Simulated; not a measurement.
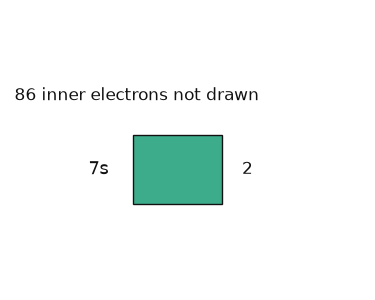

The outer shells as the input fills them: a box for each of the 2l + 1 orbitals, shaded by the share of the shell that is filled, with the electron count at the right.

## Run report: Ra, atomic calculation

The neutral radium atom in the configuration [Rn] 7s2. Computed at this level: scalar-relativistic Kohn-Sham, r2SCAN, spin-polarised, spherical densities, finite nucleus (the in-house radial solver).

### Key numbers

- outcome: converged
- total energy: −24965.9348 hartree
- kinetic energy: 28833.8863 hartree
- electron–nucleus energy: −62763.5716 hartree
- Hartree energy: 9400.4531 hartree
- exchange–correlation energy: −436.702668 hartree
- radius at density 0.001 e/bohr³: 5.55 bohr
- SCF iterations: 11
- hardware: 1 CPU thread, shared host

### The input
```
Z 88
configuration [Hg] 7s2 6p3 6p3
relativity scalar-relativistic
functional r2scan,r2scan
spin polarised
nucleus finite rms 5.7211 fm
c 137.035999084
```

Energies in input and log are in hartree, lengths in bohr (the nuclear radius in fm).

### Output
```
1s      1   1.0000       -3830.82539792
2s      1   1.0000        -705.31237230
2p      1   3.0000        -594.44621888
3s      1   1.0000        -175.47085745
3p      1   3.0000        -144.20270896
3d      1   5.0000        -115.07895178
4s      1   1.0000         -43.35591777
4p      1   3.0000         -33.08499072
4d      1   5.0000         -22.03975935
4f      1   7.0000         -10.12292911
5s      1   1.0000          -9.05792585
5p      1   3.0000          -5.99607512
5d      1   5.0000          -2.60257318
6s      1   1.0000          -1.32291856
7s      1   1.0000          -0.12219934
6p      1   3.0000          -0.63407761
1s      2   1.0000       -3830.82539792
2s      2   1.0000        -705.31237230
2p      2   3.0000        -594.44621888
3s      2   1.0000        -175.47085745
3p      2   3.0000        -144.20270896
3d      2   5.0000        -115.07895178
4s      2   1.0000         -43.35591777
4p      2   3.0000         -33.08499072
4d      2   5.0000         -22.03975935
4f      2   7.0000         -10.12292911
5s      2   1.0000          -9.05792585
5p      2   3.0000          -5.99607512
5d      2   5.0000          -2.60257318
6s      2   1.0000          -1.32291856
7s      2   1.0000          -0.12219934
6p      2   3.0000          -0.63407761
Etot -24965.934776051854
Ekin 28833.886327780892
Encl -62763.571557941104
Eh 9400.453121649716
Exc -436.7026675413576
err 3.2863713712346963e-06
it 11
```

### Orbitals

```csv
orbital,occupation,energy (eV),⟨r⟩ (bohr),outer maximum (bohr)
1s down,1,−104242.1,0.01457,0.00878
1s up,1,−104242.1,0.01457,0.00878
2s down,1,−19192.5,0.06119,0.0516
2s up,1,−19192.5,0.06119,0.0516
2p down,3,−16175.7,0.05640,0.0436
2p up,3,−16175.7,0.05640,0.0436
3s up,1,−4774.8,0.1577,0.146
3s down,1,−4774.8,0.1577,0.146
3p down,3,−3924.0,0.1610,0.147
3p up,3,−3924.0,0.1610,0.147
3d up,5,−3131.5,0.1463,0.121
3d down,5,−3131.5,0.1463,0.121
4s up,1,−1179.8,0.3438,0.326
4s down,1,−1179.8,0.3438,0.326
4p up,3,−900.288,0.3683,0.346
4p down,3,−900.288,0.3683,0.346
4d up,5,−599.732,0.3841,0.350
4d down,5,−599.732,0.3841,0.350
4f up,7,−275.459,0.3878,0.309
4f down,7,−275.459,0.3878,0.309
5s down,1,−246.479,0.7337,0.690
5s up,1,−246.479,0.7337,0.690
5p down,3,−163.162,0.8264,0.765
5p up,3,−163.162,0.8264,0.765
5d down,5,−70.820,0.9960,0.880
5d up,5,−70.820,0.9960,0.880
6s down,1,−35.998,1.685,1.52
6s up,1,−35.998,1.685,1.52
6p down,3,−17.254,2.095,1.83
6p up,3,−17.254,2.095,1.83
7s down,1,−3.325,4.815,4.16
7s up,1,−3.325,4.815,4.16
```

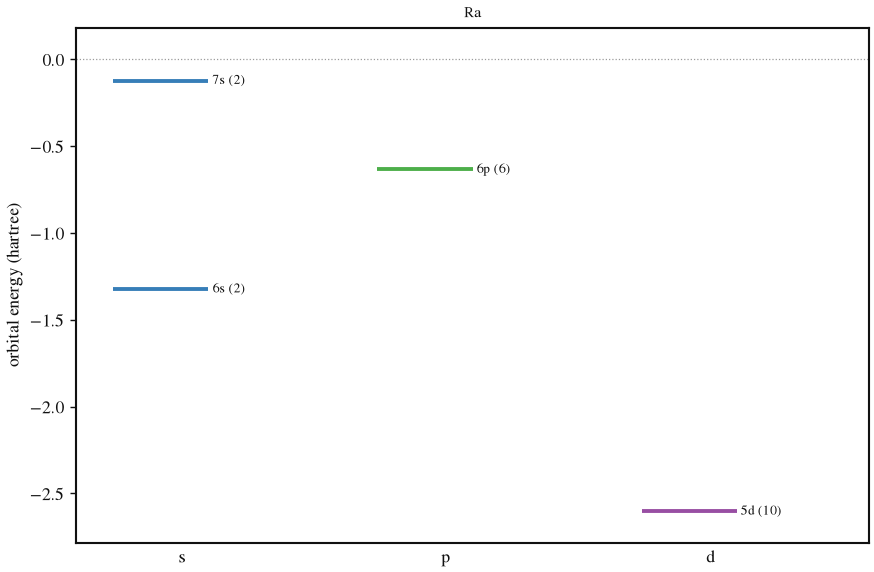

The outer levels are drawn by angular momentum (occupations in brackets). The highest occupied level is 7s at −0.122 hartree. The highest 3 occupied levels, from the top down, are 7s (−0.122 hartree), 6p (−0.634 hartree), 6s (−1.32 hartree).

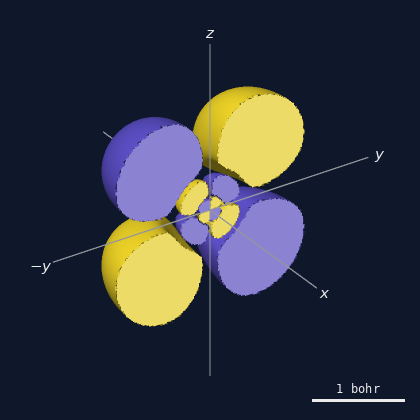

The 5d(yz) orbital. The radial function comes from the spherical calculation and is multiplied by a real spherical harmonic; the overall sign is chosen so that the largest lobe of P(r) is positive; at the scalar-relativistic level it is the large component. The surface of constant |ψ| that holds about 80 % of the electron is drawn, yellow where ψ is positive and blue where it is negative, with the half in front of the yz plane cut away and the cut face painted. It has the nodal planes xy and xz and 2 radial nodes, at r = 0.166 and 0.461 bohr. The outermost maximum of P² lies at 0.880 bohr, ⟨r⟩ = 0.996 bohr, 90 % of the charge lies within 1.46 bohr, and the eigenvalue is −70.8 eV, with 10 electrons in the shell.

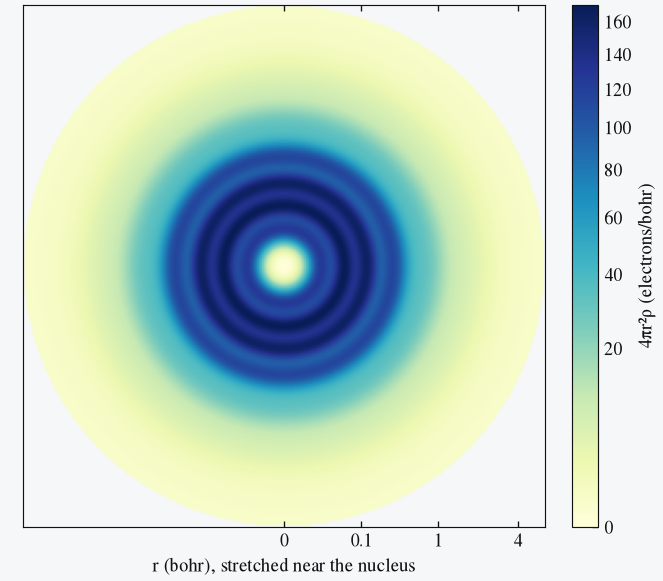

The radial density 4πr²ρ as a disc about the nucleus, with the radius drawn as r to the power 0.3. There are 4 maxima, at r = 0.00935, 0.0449, 0.126 and 0.313 bohr, parted by minima at 0.0185, 0.0798 and 0.224 bohr, inside which lie 1.8, 10.9 and 30.1 electrons. The configuration has 7 principal shells, so not every shell has a maximum of its own.

Cost: the run behind this needed 0.29 s of wall time on one thread (processor not recorded).
